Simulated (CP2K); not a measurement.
# SiCl2F2 (SMILES F[Si](F)(Cl)Cl): PM6

What is the vertical ionisation energy of SiCl2F2 at PM6? 

The results are computed with CP2K 2026.2.

2 further runs of the same task are left out: 2 set aside as unsound or not needed.

**1. Starting point**

SiCl2F2 has 5 atoms, charge 0, and is taken as a singlet. SMILES: `F[Si](F)(Cl)Cl`. Geometry: relaxed at GFN2-xTB.

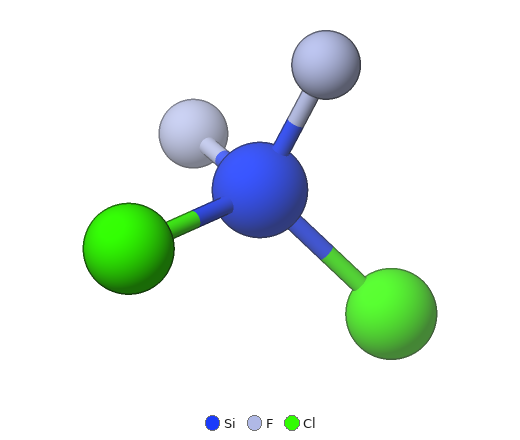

Viewed from a chosen angle; silicon blue, fluorine light blue, chlorine green.

**2. Energy and forces at PM6**

Input file molecule.xyz:

```xyz
5

Si     0.002730     0.000420     0.001540
F      0.141360    -0.015020     1.590980
F      1.541840     0.006250    -0.418270
Cl    -0.845790     1.686650    -0.571540
Cl    -0.840140    -1.678300    -0.602720
```

Input file run.inp:

```
&GLOBAL
 PROJECT_NAME run
 RUN_TYPE ENERGY_FORCE
 PRINT_LEVEL MEDIUM
&END GLOBAL

&FORCE_EVAL
 METHOD QS
 &DFT
  &QS
   METHOD PM6
   EPS_DEFAULT 1.0E-10
   &SE
    &COULOMB
     CUTOFF [angstrom] 50
     RC_RANGE [angstrom] 0
    &END COULOMB
    &EXCHANGE
     CUTOFF [angstrom] 50
     RC_RANGE [angstrom] 0
    &END EXCHANGE
   &END SE
  &END QS
  &POISSON
   PERIODIC NONE
   POISSON_SOLVER ANALYTIC
  &END POISSON
  &SCF
   SCF_GUESS ATOMIC
   EPS_SCF 1.0E-07
   MAX_SCF 80
   &DIAGONALIZATION
    ALGORITHM STANDARD
   &END DIAGONALIZATION
   &MIXING
    METHOD DIRECT_P_MIXING
    ALPHA 0.4
   &END MIXING
  &END SCF
  &PRINT
   &MOMENTS
    PERIODIC F
    REFERENCE COM
    MAX_MOMENT 1
   &END MOMENTS
   &MO ON
    ENERGIES T
    OCCUPATION_NUMBERS T
    NDIGITS 6
    &EACH
     QS_SCF 0
    &END EACH
    ADD_LAST NUMERIC
   &END MO
   &HIRSHFELD OFF
   &END HIRSHFELD
  &END PRINT
 &END DFT
 &SUBSYS
  &CELL
   ABC 10.4 11.4 10.2
   PERIODIC NONE
  &END CELL
  &TOPOLOGY
   COORD_FILE_NAME molecule.xyz
   COORD_FILE_FORMAT XYZ
   &CENTER_COORDINATES
   &END CENTER_COORDINATES
  &END TOPOLOGY
 &END SUBSYS
 &PRINT
  &FORCES ON
  &END FORCES
 &END PRINT
&END FORCE_EVAL
```

Command:

```console
$ OMP_NUM_THREADS=1 cp2k.psmp -i run.inp -o run.out
```

Log, shortened:

```text
CP2K| version string:                                       CP2K version 2026.2
[...]
 GLOBAL| Method name                                                        CP2K
[...]
 GLOBAL| Run type                                                   ENERGY_FORCE
[...]
                             - Atoms:                                          5
[...]
                             - Spherical basis functions:                     35
[...]
 Number of electrons:                                                         32
[...]
     1 P_Mix/Diag. 0.40E+00    0.0     0.74519248       -52.8672164418 -5.29E+01
[...]
    18 DIIS/Diag.  0.85E-07    0.0     0.00000005       -56.2691944800 -1.14E-13
  *** SCF run converged in    18 steps ***
  Core-core repulsion energy [eV]:                           1974.33717900275769
  Core Hamiltonian energy [eV]:                             -2530.11521920556424
  Two-electron integral energy [eV]:                        -1950.76922018162122
  Electronic energy [eV]:                                   -3505.49982929637463
  Total energy [eV]:                                        -1531.16265029361693
  Atomic reference energy [eV]:                              1519.41496867906812
  Heat of formation [kcal/mol]:                              -270.90799525021703
[...]
 SE_DIPOLE| Moment [Debye]          1.28662450      -0.01240394       0.89920374
 SE_DIPOLE| Derivative [a.u.]       0.00000000       0.00000000       0.00000000
 ENERGY| Total FORCE_EVAL ( QS ) energy [hartree]            -56.269194479967624
 FORCES| Atomic forces [hartree/bohr]
 FORCES|   Atom     x               y               z               |f|
 FORCES|      1  1.97364482E-02 -3.25815985E-04  1.38932293E-02   2.41382552E-02
 FORCES|      2 -7.02146323E-03  2.23575411E-04 -1.95515869E-02   2.07753575E-02
 FORCES|      3 -2.07054319E-02  3.54150843E-06  1.35630231E-04   2.07058765E-02
 FORCES|      4  3.98533346E-03 -5.51659120E-03  2.70157696E-03   7.32217040E-03
 FORCES|      5  4.00511354E-03  5.61529026E-03  2.82115036E-03   7.45193321E-03
 FORCES| Sum     9.71445147E-16  5.55111512E-16  1.22124533E-15
 FORCES| Total atomic force                                       1.65628941E-15
[...]
```

Run time: 0.46 s. Hardware: 1 thread of Arm Neoverse N1, shared host; peak memory 0.14 GiB.

**3. The doublet cation at the same level**

molecule.xyz is that of step 2.

Input file run.inp:

```
&GLOBAL
    PROJECT_NAME run
    RUN_TYPE ENERGY_FORCE
    PRINT_LEVEL MEDIUM
&END GLOBAL
&FORCE_EVAL
    METHOD QS
    &DFT
        CHARGE 1
        MULTIPLICITY 2
        UKS T
        &QS
            METHOD PM6
            EPS_DEFAULT 1.0E-10
            &SE
                &COULOMB
                    CUTOFF [angstrom] 50
                    RC_RANGE [angstrom] 0
                &END COULOMB
                &EXCHANGE
                    CUTOFF [angstrom] 50
                    RC_RANGE [angstrom] 0
                &END EXCHANGE
            &END SE
        &END QS
        &POISSON
            PERIODIC NONE
            POISSON_SOLVER ANALYTIC
        &END POISSON
        &SCF
            SCF_GUESS ATOMIC
            EPS_SCF 1.0E-07
            MAX_SCF 30
            &OT
                MINIMIZER DIIS
                PRECONDITIONER FULL_ALL
            &END OT
            &OUTER_SCF
                EPS_SCF 1.0E-07
                MAX_SCF 8
            &END OUTER_SCF
        &END SCF
        &PRINT
            &MOMENTS
                PERIODIC F
                REFERENCE COM
                MAX_MOMENT 1
            &END MOMENTS
            &MO_CUBES
                NLUMO 5
                NHOMO -1
                WRITE_CUBE F
            &END MO_CUBES
            &HIRSHFELD OFF
            &END HIRSHFELD
        &END PRINT
    &END DFT
    &SUBSYS
        &CELL
            ABC 10.4 11.4 10.2
            PERIODIC NONE
        &END CELL
        &TOPOLOGY
            COORD_FILE_NAME molecule.xyz
            COORD_FILE_FORMAT XYZ
            &CENTER_COORDINATES
            &END CENTER_COORDINATES
        &END TOPOLOGY
    &END SUBSYS
    &PRINT
        &FORCES ON
        &END FORCES
    &END PRINT
&END FORCE_EVAL
```

Command:

```console
$ OMP_NUM_THREADS=1 cp2k.psmp -i run.inp > run.out 2>&1
```

Log, shortened:

```text
CP2K| version string:                                       CP2K version 2026.2
[...]
 GLOBAL| Method name                                                        CP2K
[...]
 GLOBAL| Run type                                                   ENERGY_FORCE
[...]
                             - Atoms:                                          5
[...]
                             - Spherical basis functions:                     35
[...]
 Number of electrons:                                                         16
[...]
     1 OT DIIS     0.15E+00    0.0     0.09115997       -52.8426839408 -5.28E+01
[...]
     5 OT DIIS     0.15E+00    0.0     0.00000010       -55.8376976775 -5.45E-11
  *** SCF run converged in     5 steps ***
  Core-core repulsion energy [eV]:                           1974.33717900275769
  Core Hamiltonian energy [eV]:                             -2477.42405358445103
  Two-electron integral energy [eV]:                        -2032.66830117558629
  Electronic energy [eV]:                                   -3493.75820417224440
  Total energy [eV]:                                        -1519.42102516948671
  Atomic reference energy [eV]:                              1519.41496867906812
  Heat of formation [kcal/mol]:                                -0.13966599805891
[...]
 SE_DIPOLE| Moment [Debye]          3.44947933       0.02785508       2.40639480
 SE_DIPOLE| Derivative [a.u.]       0.00000000       0.00000000       0.00000000
 *** WARNING in qs_scf_post_se.F:140 :: Printing of MO cube files not ***
 *** implemented for Semi-Empirical method.                           ***
 ENERGY| Total FORCE_EVAL ( QS ) energy [hartree]            -55.837697677544263
 FORCES| Atomic forces [hartree/bohr]
 FORCES|   Atom     x               y               z               |f|
 FORCES|      1  5.84929117E-02  3.58511043E-04  4.08787405E-02   7.13626000E-02
 FORCES|      2 -1.01292088E-02  2.57785033E-04 -3.18761715E-02   3.34478345E-02
 FORCES|      3 -3.33473004E-02 -1.04786253E-04  1.48835084E-03   3.33806623E-02
 FORCES|      4 -7.39209896E-03  1.61326221E-03 -5.14092670E-03   9.14739686E-03
 FORCES|      5 -7.62430350E-03 -2.12477204E-03 -5.34999317E-03   9.55338091E-03
 FORCES| Sum    -1.66533454E-16 -2.77555756E-16  8.60422844E-16
 FORCES| Total atomic force                                       9.19292151E-16
[...]
```

It took 1.8 s on 1 thread of Arm Neoverse N1, shared host; peak memory 0.14 GiB.

**4. Outcome**

At PM6:

| quantity | value |
| --- | --- |
| singlet SiCl2F2: total energy | -56.26919 Eh |
| singlet SiCl2F2: dipole moment | 1.57 D |
| singlet SiCl2F2: HOMO energy | -11.89 eV |
| singlet SiCl2F2: heat of formation at this unrelaxed shape | -270.9 kcal/mol |
| singlet SiCl2F2: largest force on an atom | 1.241 eV/Å |
| doublet cation: total energy | -55.83770 Eh |
| doublet cation: heat of formation at this unrelaxed shape | -0.1 kcal/mol |
| doublet cation: largest force on an atom | 3.670 eV/Å |
| vertical ionisation energy (to the doublet cation) | 11.742 eV |

In words: The vertical ionisation energy comes to 11.74 eV (271 kcal/mol). The largest force (singlet SiCl2F2) is 1.24 eV/Å: the shape isn't a stationary point for this species at this level.
